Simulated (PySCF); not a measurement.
# Geometry relaxation, with input and output: C$_{3}$H$_{5}$Cl (charge +1) (part 3 of 3)

The same run, continued: C$_{3}$H$_{5}$Cl, charge +1, multiplicity 2; HF/6-31G*, UHF (PySCF 2.14.0). The atoms were displaced at random from an optimised geometry. The geometry is that of the parent species in another charge or spin state.

Geometry of the input (Å):
```
C  -0.3328  1.2833  -0.4753
C  0.3762  0.1835  -0.3761
C  0.0944  -0.8881  0.6070
Cl -0.3730  -2.4162  -0.2118
H  -0.0541  2.0867  -1.1648
H  -1.1066  1.5162  0.2140
H  1.1652  -0.0365  -1.0365
H  -0.7302  -0.6004  1.2367
H  0.9580  -1.1591  1.2149
```

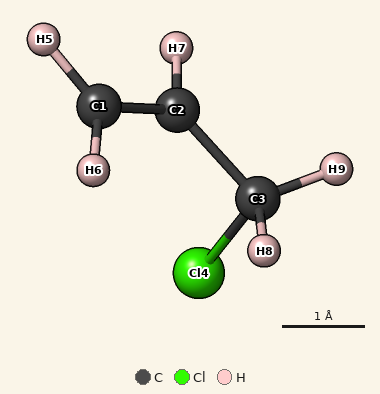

The geometry at step 8 of the log (ball-and-stick view, seen at a tilt; atoms are numbered from 1 in the order of the input).

The program's output, continued
```
converged SCF energy = -575.652427378585  <S^2> = 0.75799126  2S+1 = 2.0079754
E = -575.6524273786 Eh
Mode                                 0                   1                   2
Irrep
Freq [cm^-1]                      107.9920            233.5053            404.0508
Reduced mass [au]                   3.9167              1.9898              1.3439
Force const [Dyne/A]                0.0269              0.0639              0.1293
Char temp [K]                     155.3765            335.9621            581.3391
Normal mode                   x     y     z       x     y     z       x     y     z
       0   C                -0.07 -0.15 -0.06   -0.01  0.03 -0.02    0.01 -0.03  0.04
       1   C                 0.05 -0.03  0.06    0.08  0.11  0.04   -0.04 -0.08 -0.09
       2   C                 0.07 -0.03  0.05    0.02 -0.01 -0.08   -0.02  0.02  0.01
       3  Cl                -0.02  0.08 -0.02   -0.04 -0.05  0.02    0.02  0.03  0.01
       4   H                -0.11 -0.14 -0.06    0.09  0.21  0.21    0.28  0.32  0.50
       5   H                -0.14 -0.26 -0.15   -0.20 -0.23 -0.29   -0.21 -0.31 -0.29
       6   H                 0.11  0.06  0.13    0.22  0.30  0.20   -0.09 -0.14 -0.14
       7   H                 0.10 -0.04  0.08    0.05 -0.01 -0.05   -0.03  0.07 -0.02
       8   H                 0.06 -0.09 -0.00    0.03 -0.01 -0.10   -0.02  0.05  0.05
Mode                                 3                   4                   5
Irrep
Freq [cm^-1]                      439.4867            748.7865            956.7176
Reduced mass [au]                   1.9429              6.8924              1.4517
Force const [Dyne/A]                0.2211              2.2769              0.7829
Char temp [K]                     632.3235           1077.3370           1376.5036
Normal mode                   x     y     z       x     y     z       x     y     z
       0   C                 0.01  0.08 -0.08   -0.00  0.00 -0.00    0.00  0.07 -0.02
       1   C                -0.12  0.00  0.06   -0.01 -0.02 -0.01    0.08  0.08  0.02
       2   C                 0.06 -0.08  0.05   -0.10 -0.15 -0.14   -0.02 -0.09  0.04
       3  Cl                 0.00  0.00 -0.00    0.04  0.06  0.05    0.00  0.00  0.00
       4   H                 0.30  0.03 -0.03   -0.01 -0.02 -0.03   -0.27  0.08 -0.11
       5   H                -0.10  0.23 -0.30    0.03  0.05  0.04   -0.11 -0.26 -0.14
       6   H                -0.14 -0.03  0.05    0.07  0.09  0.09   -0.30 -0.31 -0.47
       7   H                 0.17 -0.24  0.21   -0.06 -0.13 -0.11   -0.06 -0.07  0.01
       8   H                 0.18 -0.06 -0.19   -0.08 -0.09 -0.10   -0.10 -0.16  0.14
Mode                                 6                   7                   8
Irrep
Freq [cm^-1]                     1006.9234           1023.4018           1115.5210
Reduced mass [au]                   1.3448              1.6428              1.5070
Force const [Dyne/A]                0.8033              1.0138              1.1049
Char temp [K]                    1448.7386           1472.4473           1604.9864
Normal mode                   x     y     z       x     y     z       x     y     z
       0   C                 0.06 -0.02  0.00    0.01 -0.06  0.08    0.07  0.09  0.08
       1   C                -0.01  0.01  0.04   -0.01  0.01  0.09   -0.05 -0.06 -0.06
       2   C                -0.10  0.08 -0.03    0.02  0.06 -0.11    0.02 -0.01  0.02
       3  Cl                 0.01 -0.00 -0.00   -0.00  0.00  0.00   -0.00  0.00 -0.00
       4   H                -0.18  0.01 -0.04    0.23 -0.39 -0.17   -0.32 -0.19 -0.36
       5   H                 0.04 -0.29  0.03   -0.19  0.10 -0.31   -0.21 -0.31 -0.31
       6   H                -0.02 -0.27  0.07   -0.27 -0.09 -0.25    0.18  0.13  0.23
       7   H                 0.26 -0.10  0.37   -0.03  0.10 -0.18   -0.04  0.00 -0.05
       8   H                 0.09  0.00 -0.55   -0.02  0.08 -0.02    0.05  0.10  0.08
Mode                                 9                  10                  11
Irrep
Freq [cm^-1]                     1178.9082           1324.9605           1381.2701
Reduced mass [au]                   1.2302              1.4737              1.2500
Force const [Dyne/A]                1.0073              1.5243              1.4051
Char temp [K]                    1696.1864           1906.3232           1987.3402
Normal mode                   x     y     z       x     y     z       x     y     z
       0   C                 0.03 -0.01 -0.04   -0.03  0.06 -0.04    0.05 -0.02 -0.03
       1   C                -0.04  0.01  0.07   -0.03 -0.07  0.09   -0.05  0.02  0.05
       2   C                 0.06  0.01 -0.06    0.06  0.02 -0.07   -0.03 -0.08 -0.00
       3  Cl                -0.01  0.01  0.00    0.00 -0.00  0.00   -0.00 -0.00 -0.01
       4   H                -0.12  0.15  0.07   -0.17  0.19  0.03   -0.05  0.05  0.01
       5   H                 0.13 -0.21  0.16   -0.01 -0.02  0.04    0.11 -0.17  0.09
       6   H                -0.06 -0.28  0.11    0.03 -0.37  0.24   -0.15  0.27 -0.13
       7   H                -0.28 -0.37 -0.23    0.12  0.44 -0.19    0.33  0.57  0.07
       8   H                 0.22  0.49  0.15   -0.18 -0.34  0.04    0.14  0.37  0.15
Mode                                12                  13                  14
Irrep
Freq [cm^-1]                     1397.1543           1575.7048           1645.4987
Reduced mass [au]                   1.4584              1.2685              1.1352
Force const [Dyne/A]                1.6773              1.8556              1.8110
Char temp [K]                    2010.1939           2267.0884           2367.5062
Normal mode                   x     y     z       x     y     z       x     y     z
       0   C                 0.09 -0.04 -0.03    0.02 -0.01 -0.02   -0.02  0.02 -0.00
       1   C                -0.11  0.04  0.02    0.04 -0.11  0.06    0.01  0.02 -0.01
       2   C                 0.04  0.04  0.00   -0.01  0.03  0.01   -0.00 -0.04  0.08
       3  Cl                 0.00 -0.00  0.01    0.00  0.00  0.00    0.00  0.00  0.00
       4   H                -0.01  0.02 -0.00   -0.44  0.29  0.10    0.21 -0.12 -0.05
       5   H                 0.17 -0.32  0.14   -0.05  0.33 -0.21    0.02 -0.17  0.11
       6   H                -0.17  0.39 -0.11   -0.10  0.35 -0.23    0.02 -0.08  0.02
       7   H                -0.16 -0.12 -0.12   -0.17 -0.01 -0.13   -0.36  0.32 -0.39
       8   H                -0.21 -0.46 -0.03    0.13  0.05 -0.27    0.29 -0.01 -0.54
Mode                                15                  16                  17
Irrep
Freq [cm^-1]                     1699.0290           3310.9606           3348.7686
Reduced mass [au]                   2.0262              1.0571              1.0555
Force const [Dyne/A]                3.4461              6.8276              6.9741
Char temp [K]                    2444.5245           4763.7351           4818.1324
Normal mode                   x     y     z       x     y     z       x     y     z
       0   C                 0.07 -0.11  0.04    0.00 -0.00  0.00   -0.04  0.05 -0.01
       1   C                -0.06  0.13 -0.06    0.00  0.00 -0.00   -0.00 -0.00  0.00
       2   C                 0.01 -0.04  0.02    0.01 -0.01  0.06    0.00 -0.00  0.00
       3  Cl                 0.00 -0.00 -0.00   -0.00 -0.00 -0.00   -0.00 -0.00  0.00
       4   H                -0.31  0.09  0.12    0.00  0.01 -0.01   -0.17 -0.45  0.44
       5   H                -0.01  0.35 -0.24   -0.01  0.00  0.01    0.61 -0.08 -0.35
       6   H                 0.05 -0.26  0.20   -0.00  0.00  0.00    0.05 -0.01 -0.04
       7   H                -0.04  0.14 -0.09    0.46 -0.19 -0.49    0.00 -0.00 -0.00
       8   H                 0.02 -0.07 -0.03   -0.56  0.29 -0.25   -0.02  0.01 -0.01
Mode                                18                  19                  20
Irrep
Freq [cm^-1]                     3387.5306           3398.1448           3468.8551
Reduced mass [au]                   1.1073              1.1048              1.1243
Force const [Dyne/A]                7.4867              7.5163              7.9711
Char temp [K]                    4873.9022           4889.1738           4990.9102
Normal mode                   x     y     z       x     y     z       x     y     z
       0   C                -0.01  0.00  0.00   -0.01  0.00  0.00    0.06  0.04 -0.07
       1   C                 0.05 -0.01 -0.03    0.05 -0.01 -0.03    0.00 -0.00 -0.00
       2   C                -0.06  0.03  0.01    0.06 -0.03 -0.01    0.00 -0.00 -0.00
       3  Cl                 0.00 -0.00  0.00   -0.00  0.00  0.00   -0.00 -0.00  0.00
       4   H                 0.00 -0.01  0.00    0.01  0.01 -0.01   -0.18 -0.48  0.47
       5   H                 0.06 -0.01 -0.04    0.05 -0.00 -0.03   -0.54  0.06  0.31
       6   H                -0.56  0.08  0.39   -0.53  0.07  0.37   -0.06  0.01  0.04
       7   H                 0.29 -0.13 -0.31   -0.31  0.13  0.34   -0.01  0.00  0.01
       8   H                 0.38 -0.20  0.18   -0.40  0.21 -0.19   -0.01  0.00 -0.00
temperature 298.1500 [K]
pressure 101325.00 [Pa]
Rotational constants [GHz] 14.86986 3.44869 3.12807
Symmetry number 1
Zero-point energy (ZPE) 0.07553 [Eh]   198299.994 [J/mol]
                           tot       elec      trans        rot        vib
Entropy [J/mol/K]       305.704      5.763    162.843    105.053     32.045
Cv [J/mol/K]             64.468      0.000     12.472     12.472     39.525
Cp [J/mol/K]             72.782      0.000     20.786     12.472     39.525
Internal energy [J/mol]                      3718.434   3718.434 203790.238
Internal energy [Eh]   -575.57198  -575.65243
Enthalpy [J/mol]                             6197.391   3718.434 203790.238
Enthalpy [Eh]          -575.57103
Gibbs free energy [J/mol]                  -42354.225 -27603.063 194235.929
Gibbs free energy [Eh] -575.60575
```

Trajectory as extended XYZ (Å, eV, eV/Å), 16 frames, from step=0 to step=15
```
9
Properties=species:S:1:pos:R:3:forces:R:3 step=0 energy=-15663.88144
C    -0.3328    1.2833   -0.4753   -1.9620   5.8535  -0.7943
C     0.3762    0.1835   -0.3761    2.4375  -5.5711   0.5877
C     0.0944   -0.8881    0.6070   -0.4240  -0.6575   0.8438
Cl   -0.3730   -2.4162   -0.2118    0.1124   0.5558  -0.2454
H    -0.0541    2.0867   -1.1648   -0.2814  -0.6431   0.2176
H    -1.1066    1.5162    0.2140   -0.6503  -0.0559   0.2127
H     1.1652   -0.0365   -1.0365    0.8104   0.1308  -0.8317
H    -0.7302   -0.6004    1.2367    0.0307  -0.1136   0.2474
H     0.9580   -1.1591    1.2149   -0.0734   0.5010  -0.2378
9
Properties=species:S:1:pos:R:3:forces:R:3 step=1 energy=-15664.25775
C    -0.3147    1.3575   -0.4588   -0.4114  -0.0893  -0.1869
C     0.3814    0.1394   -0.3454    0.0721  -0.0336   0.0308
C     0.0857   -0.9223    0.6561   -0.0325  -0.0307   0.0285
Cl   -0.3782   -2.3613   -0.2840   -0.0168   0.0948  -0.0448
H    -0.0621    2.0794   -1.2130    0.2335  -0.0159   0.0028
H    -1.1764    1.5817    0.1496    0.1793  -0.1237   0.1235
H     1.1840   -0.0702   -1.0381   -0.1100   0.1130   0.0519
H    -0.7108   -0.6738    1.3406    0.0395   0.0730  -0.0667
H     0.9881   -1.1612    1.2012    0.0462   0.0126   0.0609
9
Properties=species:S:1:pos:R:3:forces:R:3 step=2 energy=-15664.26844
C    -0.3385    1.3309   -0.4643    0.2348  -0.0015  -0.2054
C     0.3905    0.1313   -0.3574   -0.2754   0.0753   0.1803
C     0.0885   -0.9130    0.6554    0.1718  -0.0413   0.0033
Cl   -0.3890   -2.3404   -0.2912   -0.0221  -0.0033  -0.0172
H    -0.0456    2.0595   -1.1981   -0.0826   0.0668   0.0080
H    -1.1745    1.5488    0.1778    0.0348  -0.0759  -0.0188
H     1.1932   -0.0590   -1.0518   -0.0406   0.0321   0.0390
H    -0.7123   -0.6396    1.3231    0.0088   0.0088  -0.0038
H     0.9847   -1.1492    1.2146   -0.0294  -0.0610   0.0146
9
Properties=species:S:1:pos:R:3:forces:R:3 step=3 energy=-15664.26822
C    -0.3415    1.3362   -0.4878   -0.0099  -0.0594   0.3142
C     0.3739    0.1353   -0.3381    0.2251   0.0567  -0.3014
C     0.0976   -0.9234    0.6660   -0.0883   0.1630   0.1081
Cl   -0.3953   -2.3285   -0.3049   -0.0110  -0.0127  -0.0181
H    -0.0411    2.0715   -1.2130   -0.0285  -0.0807  -0.0377
H    -1.1722    1.5541    0.1576   -0.1055   0.0508  -0.0540
H     1.1766   -0.0504   -1.0298    0.0767  -0.0536  -0.0057
H    -0.6982   -0.6564    1.3409   -0.0186  -0.0455   0.0659
H     0.9972   -1.1691    1.2172   -0.0400  -0.0187  -0.0713
9
Properties=species:S:1:pos:R:3:forces:R:3 step=4 energy=-15664.27340
C    -0.3404    1.3302   -0.4822    0.0431  -0.0067   0.1610
C     0.3858    0.1345   -0.3459    0.0422   0.0359  -0.1134
C     0.0965   -0.9165    0.6638   -0.0110   0.0844   0.0600
Cl   -0.4019   -2.3238   -0.3023   -0.0143  -0.0146  -0.0211
H    -0.0501    2.0694   -1.2067   -0.0272  -0.0419  -0.0393
H    -1.1738    1.5396    0.1638   -0.0611   0.0142  -0.0498
H     1.1898   -0.0530   -1.0371    0.0368  -0.0219   0.0172
H    -0.7003   -0.6443    1.3365    0.0037  -0.0150   0.0271
H     0.9915   -1.1670    1.2182   -0.0122  -0.0343  -0.0417
9
Properties=species:S:1:pos:R:3:forces:R:3 step=5 energy=-15664.27669
C    -0.3403    1.3310   -0.4754    0.0090  -0.0267  -0.0707
C     0.3928    0.1402   -0.3393   -0.0094  -0.0475   0.0213
C     0.1008   -0.9137    0.6671    0.0026   0.0431   0.0555
Cl   -0.4186   -2.3074   -0.3101   -0.0182   0.0003  -0.0261
H    -0.0530    2.0563   -1.2147   -0.0305   0.0324   0.0170
H    -1.1917    1.5359    0.1490    0.0064   0.0007  -0.0002
H     1.1992   -0.0479   -1.0280    0.0238   0.0179   0.0198
H    -0.6888   -0.6430    1.3492    0.0151   0.0048   0.0083
H     0.9967   -1.1821    1.2103    0.0011  -0.0250  -0.0249
9
Properties=species:S:1:pos:R:3:forces:R:3 step=6 energy=-15664.27970
C    -0.3401    1.3231   -0.4790   -0.0794  -0.0172  -0.1024
C     0.4072    0.1426   -0.3350   -0.0402  -0.0227   0.0410
C     0.1062   -0.9074    0.6725    0.0450   0.0033   0.0401
Cl   -0.4483   -2.2798   -0.3187   -0.0233   0.0022  -0.0263
H    -0.0705    2.0566   -1.2168    0.0343   0.0057   0.0146
H    -1.2038    1.5079    0.1346    0.0160   0.0108   0.0225
H     1.2205   -0.0436   -1.0160    0.0253   0.0270   0.0259
H    -0.6742   -0.6291    1.3620    0.0208   0.0157   0.0010
H     1.0001   -1.2010    1.2046    0.0014  -0.0248  -0.0164
9
Properties=species:S:1:pos:R:3:forces:R:3 step=7 energy=-15664.28488
C    -0.3479    1.3121   -0.4875   -0.0785  -0.0261  -0.0961
C     0.4190    0.1466   -0.3252   -0.0557  -0.0093   0.0536
C     0.1161   -0.9023    0.6822    0.0441  -0.0063   0.0144
Cl   -0.4870   -2.2387   -0.3342   -0.0245   0.0049  -0.0193
H    -0.0809    2.0489   -1.2228    0.0449   0.0024   0.0058
H    -1.2253    1.4833    0.1105    0.0208   0.0030   0.0229
H     1.2440   -0.0323   -0.9944    0.0169   0.0352   0.0321
H    -0.6499   -0.6191    1.3857    0.0232   0.0224  -0.0017
H     1.0090   -1.2293    1.1937    0.0088  -0.0261  -0.0117
9
Properties=species:S:1:pos:R:3:forces:R:3 step=8 energy=-15664.29286
C    -0.3627    1.2949   -0.5033   -0.0314  -0.0441  -0.0133
C     0.4306    0.1518   -0.3087   -0.0231   0.0195   0.0237
C     0.1321   -0.8972    0.6983   -0.0169   0.0191  -0.0355
Cl   -0.5403   -2.1737   -0.3585   -0.0167   0.0028   0.0056
H    -0.0894    2.0344   -1.2333    0.0278  -0.0079  -0.0134
H    -1.2563    1.4532    0.0742    0.0135  -0.0121   0.0036
H     1.2727   -0.0131   -0.9601    0.0069   0.0335   0.0352
H    -0.6124   -0.6099    1.4222    0.0177   0.0174   0.0088
H     1.0228   -1.2711    1.1772    0.0222  -0.0283  -0.0146
9
Properties=species:S:1:pos:R:3:forces:R:3 step=9 energy=-15664.29857
C    -0.3741    1.2706   -0.5164   -0.0338  -0.0200  -0.0530
C     0.4562    0.1617   -0.2899   -0.0625  -0.0025   0.0537
C     0.1504   -0.8867    0.7133   -0.0306  -0.0106  -0.0562
Cl   -0.6174   -2.0839   -0.3786   -0.0016  -0.0091   0.0102
H    -0.1122    2.0157   -1.2447    0.0463  -0.0059  -0.0045
H    -1.2937    1.3921    0.0280    0.0210  -0.0048   0.0226
H     1.3194    0.0153   -0.9173    0.0042   0.0426   0.0256
H    -0.5629   -0.5899    1.4641    0.0254   0.0257   0.0059
H     1.0314   -1.3258    1.1497    0.0316  -0.0154  -0.0044
9
Properties=species:S:1:pos:R:3:forces:R:3 step=10 energy=-15664.29767
C    -0.3913    1.2547   -0.5344    0.0762   0.0381   0.1084
C     0.4519    0.1639   -0.2753    0.0724   0.0550  -0.0271
C     0.1607   -0.8867    0.7247   -0.0866  -0.0345  -0.0801
Cl   -0.6535   -2.0367   -0.3917    0.0129  -0.0169   0.0554
H    -0.1005    1.9990   -1.2527   -0.0530  -0.0112  -0.0291
H    -1.3174    1.3807   -0.0027   -0.0194  -0.0201  -0.0339
H     1.3335    0.0428   -0.8816    0.0012  -0.0169  -0.0021
H    -0.5304   -0.5935    1.4968   -0.0015  -0.0012   0.0113
H     1.0442   -1.3548    1.1252   -0.0022   0.0078  -0.0028
9
Properties=species:S:1:pos:R:3:forces:R:3 step=11 energy=-15664.30014
C    -0.3812    1.2649   -0.5244   -0.0095  -0.0005   0.0050
C     0.4546    0.1638   -0.2834    0.0039   0.0230   0.0233
C     0.1534   -0.8874    0.7164   -0.0241  -0.0431  -0.0582
Cl   -0.6375   -2.0683   -0.3799    0.0030   0.0088   0.0269
H    -0.1075    2.0099   -1.2484    0.0120  -0.0052  -0.0113
H    -1.3057    1.3861    0.0115    0.0060  -0.0098   0.0021
H     1.3295    0.0317   -0.8975   -0.0068   0.0106   0.0072
H    -0.5459   -0.5915    1.4804    0.0064   0.0144  -0.0006
H     1.0374   -1.3400    1.1334    0.0092   0.0017   0.0055
9
Properties=species:S:1:pos:R:3:forces:R:3 step=12 energy=-15664.30035
C    -0.3814    1.2643   -0.5245   -0.0064  -0.0025  -0.0006
C     0.4564    0.1649   -0.2827   -0.0035   0.0164   0.0162
C     0.1536   -0.8880    0.7151   -0.0196  -0.0326  -0.0404
Cl   -0.6423   -2.0677   -0.3776    0.0045   0.0075   0.0185
H    -0.1088    2.0097   -1.2486    0.0112  -0.0034  -0.0072
H    -1.3072    1.3825    0.0100    0.0054  -0.0062   0.0025
H     1.3327    0.0352   -0.8952   -0.0053   0.0096   0.0050
H    -0.5433   -0.5897    1.4805    0.0055   0.0103   0.0019
H     1.0373   -1.3420    1.1312    0.0081   0.0009   0.0041
9
Properties=species:S:1:pos:R:3:forces:R:3 step=13 energy=-15664.30054
C    -0.3822    1.2645   -0.5251    0.0023  -0.0025   0.0015
C     0.4568    0.1666   -0.2817   -0.0019   0.0029  -0.0023
C     0.1528   -0.8904    0.7123   -0.0002  -0.0041  -0.0002
Cl   -0.6477   -2.0715   -0.3723    0.0007   0.0032   0.0000
H    -0.1074    2.0097   -1.2489   -0.0010   0.0002   0.0003
H    -1.3091    1.3811    0.0076   -0.0010   0.0003  -0.0014
H     1.3357    0.0421   -0.8914    0.0003  -0.0012   0.0005
H    -0.5397   -0.5894    1.4807    0.0011   0.0008   0.0008
H     1.0380   -1.3435    1.1269   -0.0002   0.0004   0.0009
9
Properties=species:S:1:pos:R:3:forces:R:3 step=14 energy=-15664.30054
C    -0.3825    1.2637   -0.5255   -0.0008  -0.0016  -0.0008
C     0.4576    0.1669   -0.2810   -0.0006   0.0013  -0.0002
C     0.1535   -0.8901    0.7128   -0.0004  -0.0009  -0.0005
Cl   -0.6505   -2.0679   -0.3729    0.0002   0.0001   0.0001
H    -0.1082    2.0091   -1.2492    0.0010   0.0004   0.0006
H    -1.3105    1.3787    0.0055    0.0002   0.0004   0.0003
H     1.3372    0.0431   -0.8897   -0.0002  -0.0001  -0.0002
H    -0.5376   -0.5888    1.4824    0.0002   0.0001   0.0001
H     1.0382   -1.3455    1.1258    0.0004   0.0003   0.0005
9
Properties=species:S:1:pos:R:3:forces:R:3 step=15 energy=-15664.30054
C    -0.3825    1.2638   -0.5255    0.0003  -0.0006   0.0000
C     0.4574    0.1668   -0.2811   -0.0002   0.0006  -0.0002
C     0.1534   -0.8902    0.7127   -0.0003  -0.0004  -0.0001
Cl   -0.6500   -2.0686   -0.3728    0.0002   0.0002   0.0002
H    -0.1079    2.0093   -1.2490    0.0002   0.0002   0.0002
H    -1.3104    1.3791    0.0058   -0.0001  -0.0001  -0.0001
H     1.3368    0.0428   -0.8901   -0.0001  -0.0001  -0.0002
H    -0.5380   -0.5889    1.4821    0.0001   0.0000   0.0002
H     1.0382   -1.3450    1.1260    0.0000   0.0001   0.0000
```

Key numbers

```csv
quantity,value
outcome,converged
total energy,−575.652427 hartree
basis functions,70
⟨S²⟩,0.758
zero-point energy,0.075528 hartree
"wavenumbers, lowest and highest",108 and 3469 cm⁻¹
hardware,"1 thread of Arm Neoverse V2, 24 GiB of memory available, shared host"
wall time,1.7 min
peak memory,0.18 GiB
```

Notes

Also noted for this run: dipole of an ion depends on the origin.
